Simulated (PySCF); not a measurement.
# C4H4BrN (SMILES Brc1ccc[nH]1) at 6 levels

Aim: a comparison of 6 runs (BLYP/cc-pVDZ, PBE/cc-pVDZ, SVWN5/cc-pVDZ, TPSS/cc-pVDZ, revPBE/cc-pVDZ, CCSD(T)/cc-pVDZ) of C4H4BrN. The job is set up through a Python script.

The results are computed with PySCF 2.14.0.

## (1) The structure to begin with

The species is C4H4BrN (10 atoms), meant as a singlet with charge 0. SMILES: `Brc1ccc[nH]1`. The shape is that of a PBE0-D4/def2-TZVP optimisation.

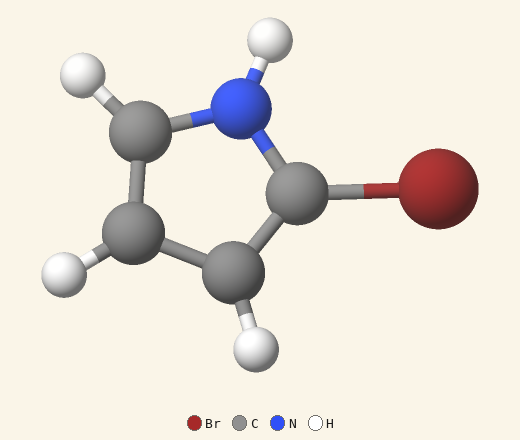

The structure, seen from a chosen angle (bromine red, carbon grey, nitrogen blue, hydrogen white).

## (2) A single-point energy at BLYP/cc-pVDZ (run 1)

File calc.py:

```python
from pyscf import gto, dft

molecule = gto.Mole()
molecule.atom = '''
Br       1.591200       0.324000      -2.449300
C        0.602900       0.037800      -0.899200
C        0.343100      -1.117600      -0.213800
C       -0.461500      -0.752000       0.894300
C       -0.658100       0.602600       0.839800
N       -0.002600       1.075100      -0.261200
H        0.691100      -2.101800      -0.480600
H       -0.852200      -1.416100       1.648900
H       -1.206500       1.265600       1.488600
H        0.035800       2.031200      -0.564400
'''
molecule.verbose = 3
molecule.basis = 'cc-pvdz'
molecule.spin = 0
molecule.max_memory = 1860
molecule.build()

mf = dft.RKS(molecule, xc='blyp')
mf.conv_tol = 1e-10
mf.grids.level = 5
mf.kernel()
if not mf.converged:
    mf = mf.newton().run(mf.mo_coeff, mf.mo_occ)

e_tot = mf.e_tot
print(f'total energy: {e_tot:.8f} hartree')
```

Started as:

```console
$ OMP_NUM_THREADS=1 python calc.py
```

The log of the run:

```text
converged SCF energy = -2783.64099409634
total energy: -2783.64099410 hartree
```

Run time: 50 s. Hardware: 1 thread of Arm Neoverse V1, shared host; peak memory 0.66 GiB.

## (3) The energy at PBE/cc-pVDZ (run 2)

File calc.py:

```python
from pyscf import gto, dft

mol = gto.M(
    atom='''
Br     3.006932     0.612271    -4.628506
C      1.139316     0.071432    -1.699242
C      0.648365    -2.111958    -0.404023
C     -0.872109    -1.421074     1.689982
C     -1.243629     1.138749     1.586992
N     -0.004913     2.031645    -0.493596
H      1.305990    -3.971826    -0.908202
H     -1.610425    -2.676041     3.115969
H     -2.279955     2.391637     2.813046
H      0.067652     3.838412    -1.066561
''',
    max_memory=1860,
    basis='cc-pvdz',
    verbose=3,
    spin=0,
    unit='bohr',
)

mf = dft.RKS(mol, xc='pbe')
mf.grids.level = 5
mf.conv_tol = 1e-10
mf.kernel()
if not mf.converged:
    mf = mf.newton().run(mf.mo_coeff, mf.mo_occ)

energy = mf.e_tot
print('Final energy', energy)
```

Started as:

```console
$ OMP_NUM_THREADS=1 python calc.py
```

The log of the run:

```text
converged SCF energy = -2783.06279993849
Final energy -2783.062799938493
```

Run time: 50 s. Hardware: 1 thread of Arm Neoverse V1, shared host; peak memory 0.66 GiB.

Runs 3 to 5 aren't shown in full; the table further down has their settings and results.

## (4) A single-point energy at CCSD(T)/cc-pVDZ (run 6)

File input.xyz:

```xyz
10
C4H4BrN
Br     1.591200     0.324000    -2.449300
C      0.602900     0.037800    -0.899200
C      0.343100    -1.117600    -0.213800
C     -0.461500    -0.752000     0.894300
C     -0.658100     0.602600     0.839800
N     -0.002600     1.075100    -0.261200
H      0.691100    -2.101800    -0.480600
H     -0.852200    -1.416100     1.648900
H     -1.206500     1.265600     1.488600
H      0.035800     2.031200    -0.564400
```

File run.py:

```python
# Brc1ccc[nH]1
from pyscf import gto, cc

mol = gto.Mole()
mol.atom = 'input.xyz'
mol.charge = 0
mol.verbose = 3
mol.spin = 0
mol.max_memory = 1860
mol.basis = 'cc-pvdz'
mol.build()

mf = mol.RHF()
mf.conv_tol = 1e-10
mf.kernel()
if not mf.converged:
    mf = mf.newton().run(mf.mo_coeff, mf.mo_occ)

mycc = cc.CCSD(mf, frozen=14)
mycc.kernel()
e_t = mycc.ccsd_t()
energy = mycc.e_tot + e_t
print(f'total energy: {energy:.8f} hartree')
```

Started as:

```console
$ OMP_NUM_THREADS=1 python run.py
```

The log of the run:

```text
converged SCF energy = -2780.62738070032
E(CCSD) = -2781.47865236291  E_corr = -0.8512716625882113
CCSD(T) correction = -0.0336417410943888
total energy: -2781.51229410 hartree
```

It took 4.5 min on 1 thread of Arm Neoverse V1, shared host; peak memory 1.2 GiB.

## (5) All runs side by side

```
run            level  integration grid  frozen core orbitals   energy (Eh)  dipole moment (D) of the reference  HOMO energy (eV)  LUMO energy (eV)  wall time
  1     BLYP/cc-pVDZ                 5                     –  -2783.640994                                1.80             -4.73             -0.33       50 s
  2      PBE/cc-pVDZ                 5                     –  -2783.062800                                1.82             -4.95             -0.49       50 s
  3    SVWN5/cc-pVDZ                 5                     –  -2778.306861                                1.85             -5.12             -0.67       30 s
  4     TPSS/cc-pVDZ                 5                     –  -2783.658270                                1.85             -4.98             -0.33       94 s
  5   revPBE/cc-pVDZ                 5                     –  -2783.434070                                1.82             -4.90             -0.42       51 s
  6  CCSD(T)/cc-pVDZ                 –                    14  -2781.512294                                1.92             -8.11              4.40    4.5 min
```

## (6) Outcome

| quantity | value |
| --- | --- |
| run 6: total energy | -2781.51229 Eh |
| run 6: dipole moment (Hartree–Fock density) | 1.92 D |
| run 6: HOMO energy (Hartree–Fock orbitals) | -8.11 eV |
| run 6: LUMO energy (Hartree–Fock orbitals) | 4.40 eV |
| run 6: HOMO–LUMO gap (Hartree–Fock orbitals) | 12.51 eV |
| run 6: correlation energy (14 core orbitals frozen) | -884.9 mEh |
| run 6: (T) correction | -33.64 mEh |
| run 6: T1 diagnostic | 0.009 |

What this shows: Over runs 1, 2, 3, 4, 5 the dipole moment (its size) runs from 1.80 D (BLYP/cc-pVDZ) to 1.85 D (TPSS/cc-pVDZ). Over runs 1, 2, 3, 4, 5 the HOMO–LUMO gap runs from 4.40 eV (BLYP/cc-pVDZ) to 4.64 eV (TPSS/cc-pVDZ). Totals of different functionals can't be ranked against each other. All runs together took 9.1 min, the longest 4.5 min.
